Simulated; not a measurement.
A series of calculations on H6C2O

## 1. Relaxation

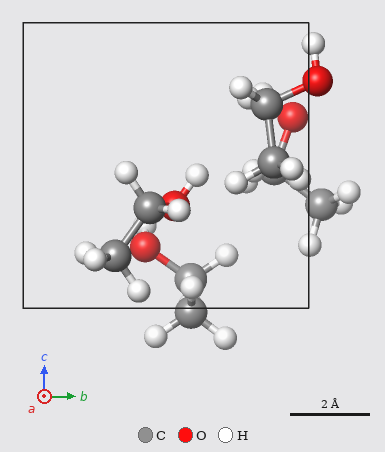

An amorphous cell of composition H6C2O, before the relaxation. The picture is a ball-and-stick view of the cell of the calculation, seen along the a axis.

The cell holds 4 CH3CH2OH. The run prepares the start of a later molecular dynamics calculation, from a guessed geometry.

Method: DFT PBEsol, scalar-relativistic, plane waves, PAW.

The input:
```yaml
accuracy: low
crystal:
  lattice:
    - [7.293633, 0.0, 0.0]
    - [0.0, 7.293633, 0.0]
    - [0.0, 0.0, 7.293633]
  atoms:
    - { symbol: C, position: [0.9511846, 0.8787867, 0.5110029] }
    - { symbol: C, position: [0.9179531, 0.8540146, 0.714112] }
    - { symbol: O, position: [0.9256715, 1.0316134, 0.7957788] }
    - { symbol: H, position: [0.9044427, 1.0169981, 0.9264352] }
    - { symbol: H, position: [0.7835518, 0.7898568, 0.7372651] }
    - { symbol: H, position: [1.0225997, 0.7629897, 0.7730998] }
    - { symbol: H, position: [0.9469612, 0.7467402, 0.4401748] }
    - { symbol: H, position: [0.8464432, 0.9682913, 0.452487] }
    - { symbol: H, position: [1.0852075, 0.9414561, 0.4882792] }
    - { symbol: C, position: [0.586317, 0.5883924, -0.014632] }
    - { symbol: C, position: [0.4147522, 0.5876389, 0.1017133] }
    - { symbol: O, position: [0.4224635, 0.4280545, 0.2146015] }
    - { symbol: H, position: [0.3126387, 0.4264487, 0.2899096] }
    - { symbol: H, position: [0.4083679, 0.712707, 0.1855775] }
    - { symbol: H, position: [0.2923936, 0.5855442, 0.0137361] }
    - { symbol: H, position: [0.5886177, 0.7081294, -0.1047902] }
    - { symbol: H, position: [0.7076336, 0.5916408, 0.0729906] }
    - { symbol: H, position: [0.5917968, 0.4646288, -0.098647] }
    - { symbol: C, position: [0.9445631, 0.3227372, 0.1834536] }
    - { symbol: C, position: [0.9432943, 0.4440699, 0.3515252] }
    - { symbol: O, position: [0.7681996, 0.5310464, 0.3584033] }
    - { symbol: H, position: [0.7661546, 0.6093664, 0.4660935] }
    - { symbol: H, position: [0.9673522, 0.3615203, 0.4753104] }
    - { symbol: H, position: [1.0538457, 0.5461305, 0.3426912] }
    - { symbol: H, position: [1.0759585, 0.25178, 0.1703742] }
    - { symbol: H, position: [0.8354093, 0.2207602, 0.1930508] }
    - { symbol: H, position: [0.9218002, 0.4051514, 0.060589] }
    - { symbol: C, position: [0.4535873, 1.0453347, 0.3631014] }
    - { symbol: C, position: [0.4521627, 0.8798653, 0.4879577] }
    - { symbol: O, position: [0.4165246, 0.9447126, 0.669052] }
    - { symbol: H, position: [0.4153613, 0.8391938, 0.7502911] }
    - { symbol: H, position: [0.3460233, 0.7824127, 0.4437601] }
    - { symbol: H, position: [0.5848653, 0.8087155, 0.4813439] }
    - { symbol: H, position: [0.480386, 1.0044914, 0.221382] }
    - { symbol: H, position: [0.3212942, 1.1151178, 0.369003] }
    - { symbol: H, position: [0.5598529, 1.1413894, 0.4065422] }
basis:
  ecutwfc: 420.0
kpoints:
  mp_grid: { grid: [1, 1, 1] }
hamiltonian:
  xc: pbesol
scf:
  occupations: { method: fermi_dirac, width: 0.05 }
  lower_state_search: "off"
relax:
  f_tol: 0.3
  max_steps: 15
  adjacent_minimum: "off"
```

Launched with:
```bash
dft run input.yaml --threads 1 --pin off --max-ram 3072MiB --backend cpu --events-out ev --progress --plain --runs-dir out
```

Question: Where does the relaxation end?

Answer: After 2 geometry steps the energy has fallen by 10.7 meV per atom. The largest force component left free by the constraints goes from 0.69 to 0.19 eV/Å. The largest move is that of H9, 0.38 Å along [1 3 2]. By element the largest moves are H 0.38 Å, C 0.28 Å, O 0.23 Å. The lattice vectors keep their values. Near-neighbour distances that change, for instance: C20–H24 1.099 → 1.119 Å, C28–H35 1.092 → 1.105 Å, C10–H16 1.093 → 1.104 Å, C11–H14 1.099 → 1.107 Å. Cost: 7.8 s on 1 thread of Arm Neoverse V2, with other jobs on the host, peak memory 0.39 GiB.

Final geometry:

```xyz
36
Lattice="7.2936 0.0000 0.0000 0.0000 7.2936 0.0000 0.0000 0.0000 7.2936" Properties=species:S:1:pos:R:3 pbc="T T T"
C     7.0591    6.6530    3.8061
C     6.7170    6.3947    5.2508
O     6.6711    0.3626    5.9062
H     6.4589    0.2234    6.8448
H     5.7322    5.8769    5.3311
H     0.1835    5.7290    5.7153
H     7.1425    5.7152    3.2297
H     6.2734    7.2654    3.3331
H     0.7339    7.1766    3.7500
C     4.1342    4.2831    7.0991
C     2.8689    4.3028    0.6254
O     2.8825    3.1849    1.5012
H     2.1006    3.2401    2.0806
H     2.8244    5.2432    1.2083
H     1.9730    4.2723    7.2602
H     4.1805    5.1625    6.4329
H     5.0000    4.3348    0.4849
H     4.2071    3.3668    6.4903
C     6.9718    2.1765    1.3243
C     7.0012    3.0342    2.5653
O     5.7511    3.6968    2.6565
H     5.7148    4.2059    3.4902
H     7.1833    2.4277    3.4750
H     0.5344    3.7831    2.4815
H     0.6270    1.6301    1.1991
H     6.1295    1.4657    1.3958
H     6.8158    2.7897    0.4228
C     3.3546    0.3022    2.6754
C     3.3087    6.3992    3.5905
O     2.9063    6.8474    4.8789
H     2.8696    6.0772    5.4713
H     2.5928    5.6387    3.2080
H     4.3085    5.9122    3.6284
H     3.6430    0.0285    1.6484
H     2.3580    0.7776    2.6256
H     4.0672    1.0624    3.0419
```

After the run, drawn alike:

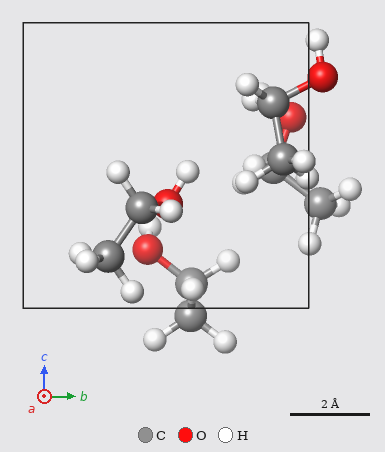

Limits of the set-up: the program's low-accuracy preset was used; the periodic images lie only 7.3 Å apart, so the values are limited by the cell's size.

## 2. Dynamics

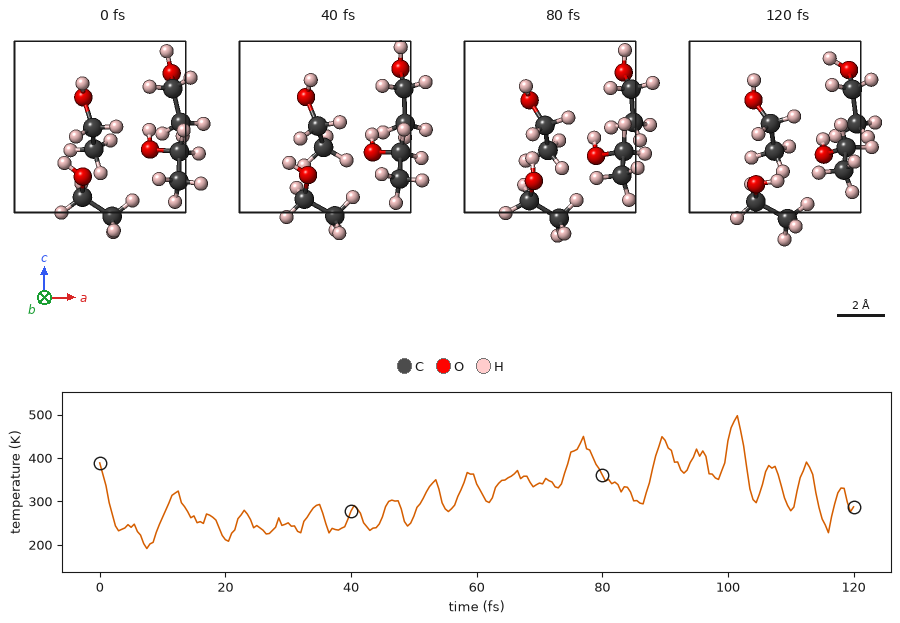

Molecular dynamics of a periodic cell with 4 CH3CH2OH at 0.789 g/cm³, 120 fs long. Frames and the history of the run. Style: ball-and-stick. Shown: the simulation cell, along the b axis. Atoms that leave the cell re-enter on the other side.

These are results of DFT PBEsol, scalar-relativistic, plane waves, PAW, not measurements. Run with plane-wave cutoff 420 eV; k-point mesh 1 × 1 × 1; Fermi-Dirac smearing 0.05 eV; low-accuracy preset; Langevin thermostat (NVT); set temperature 400 K; time step 0.5 fs; friction 0.02 per fs.

Describe the run.

Answer. In the second half of the run the atoms are, in the root-mean-square, this far from where they began (common drift taken out): H 0.57 Å, O 0.36 Å, C 0.33 Å. The heavy atoms stay within a fraction of a molecule's size of their starting places; so short a run doesn't tell a liquid from a solid. Over the second half the temperature averages 357 K (spread ±50 K). The potential energy in the second half lies on average 33.8 meV per atom above the first frame.

Limits of the set-up: the program's low-accuracy preset was used; the periodic images lie only 7.3 Å apart, so the values are limited by the cell's size.

## 3. Dynamics

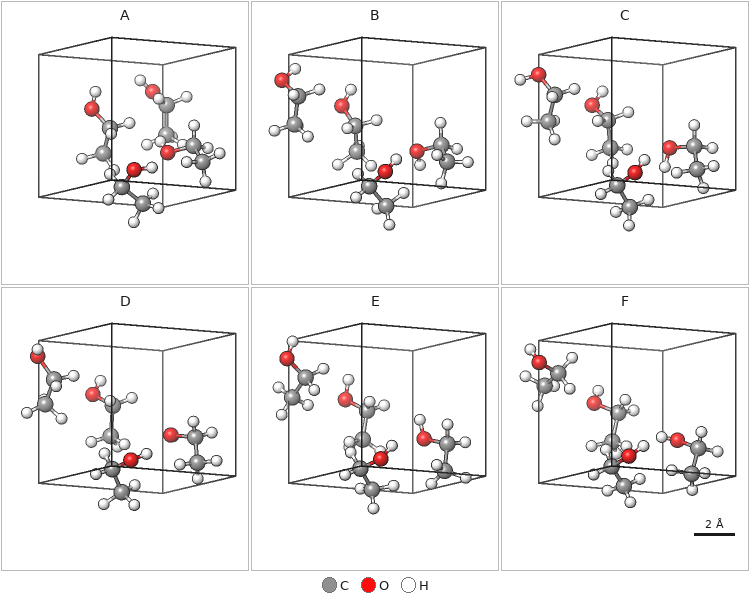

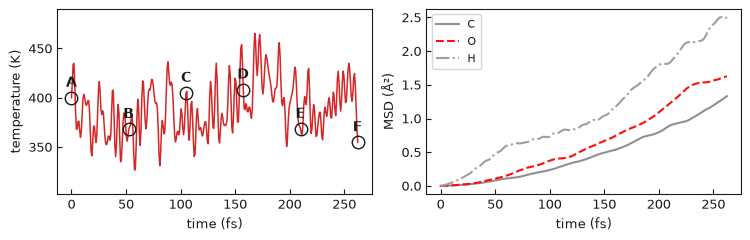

Molecular dynamics of a periodic cell with 4 CH3CH2OH at 0.789 g/cm³, 262 fs long. It starts from the last geometry of an earlier run, with fresh velocities. Frames (A at 0 fs, B at 52 fs, C at 105 fs, D at 158 fs, E at 210 fs, F at 262 fs) and the history of the run. A ball-and-stick model of the simulation cell, seen from a free direction. Atoms that leave the cell re-enter on the other side.

Level of theory: DFT PBEsol, scalar-relativistic, plane waves, PAW. Settings: plane-wave cutoff 420 eV; k-point mesh 1 × 1 × 1; Fermi-Dirac smearing 0.05 eV; low-accuracy preset; constant energy (NVE); velocities drawn for 400 K; time step 0.75 fs.

Input file:
```yaml
accuracy: low
crystal:
  lattice:
    - [7.293633, 0.0, 0.0]
    - [0.0, 7.293633, 0.0]
    - [0.0, 0.0, 7.293633]
  atoms:
    - { symbol: C, position: [0.98462385, 0.92832396, 0.49517731] }
    - { symbol: C, position: [0.95860241, 0.87946161, 0.69613262] }
    - { symbol: O, position: [0.93936139, 1.03945747, 0.80915458] }
    - { symbol: H, position: [0.82657117, 1.01737691, 0.87735897] }
    - { symbol: H, position: [0.84055158, 0.78812685, 0.72179787] }
    - { symbol: H, position: [1.06963069, 0.7954308, 0.75245967] }
    - { symbol: H, position: [1.0493669, 0.81296503, 0.41727314] }
    - { symbol: H, position: [0.86052967, 0.98202487, 0.42458885] }
    - { symbol: H, position: [1.09181038, 1.03424398, 0.50213741] }
    - { symbol: C, position: [0.57970109, 0.56034175, -0.05997186] }
    - { symbol: C, position: [0.39510826, 0.53514992, 0.04029089] }
    - { symbol: O, position: [0.39641962, 0.36949671, 0.14142971] }
    - { symbol: H, position: [0.52069213, 0.33526472, 0.16140723] }
    - { symbol: H, position: [0.36737212, 0.65125044, 0.14316403] }
    - { symbol: H, position: [0.28464341, 0.5313092, -0.05612562] }
    - { symbol: H, position: [0.56249091, 0.65580887, -0.18022733] }
    - { symbol: H, position: [0.69621556, 0.62007505, 0.02591485] }
    - { symbol: H, position: [0.62752787, 0.42765465, -0.10420865] }
    - { symbol: C, position: [0.90923312, 0.30587673, 0.22482869] }
    - { symbol: C, position: [0.92278503, 0.45087553, 0.35696737] }
    - { symbol: O, position: [0.79242438, 0.58171087, 0.31510882] }
    - { symbol: H, position: [0.78744558, 0.67478987, 0.40459715] }
    - { symbol: H, position: [0.89273493, 0.39090987, 0.48935144] }
    - { symbol: H, position: [1.07257088, 0.5104381, 0.35880909] }
    - { symbol: H, position: [0.97177828, 0.17545788, 0.27377194] }
    - { symbol: H, position: [0.76260424, 0.27087152, 0.2091211] }
    - { symbol: H, position: [0.9580832, 0.34681339, 0.09575183] }
    - { symbol: C, position: [0.50381611, 0.97340947, 0.33603944] }
    - { symbol: C, position: [0.4805759, 0.84356555, 0.49645945] }
    - { symbol: O, position: [0.38148446, 0.92294399, 0.63306626] }
    - { symbol: H, position: [0.3843597, 0.8788506, 0.74931051] }
    - { symbol: H, position: [0.40939184, 0.70755482, 0.43484719] }
    - { symbol: H, position: [0.61858611, 0.81098681, 0.53815511] }
    - { symbol: H, position: [0.55254669, 0.91160182, 0.21588096] }
    - { symbol: H, position: [0.36955961, 1.03865199, 0.2975754] }
    - { symbol: H, position: [0.58889538, 1.09574583, 0.36228347] }
basis:
  ecutwfc: 420.0
kpoints:
  mp_grid: { grid: [1, 1, 1] }
hamiltonian:
  xc: pbesol
scf:
  occupations: { method: fermi_dirac, width: 0.05 }
  lower_state_search: "off"
md:
  timestep: 0.75
  n_steps: 350
  ensemble: nve
  temperature: 400.0
  initial_velocities: maxwell_boltzmann
  seed: 902659
```

Launched with:
```bash
dft run input.yaml --threads 1 --pin off --max-ram 3072MiB --backend cpu --events-out ev --progress --plain --runs-dir out
```

Describe the run.

Over the second half the temperature averages 400 K (spread ±25 K). The potential energy in the second half lies on average 0.2 meV per atom below the first frame. In the second half of the run the atoms are, in the root-mean-square, this far from where they began (common drift taken out): H 1.30 Å, O 1.05 Å, C 0.90 Å. The molecules turn and drift from their places.

Limits of the set-up: the program's low-accuracy preset was used; the periodic images lie only 7.3 Å apart, so the values are limited by the cell's size.
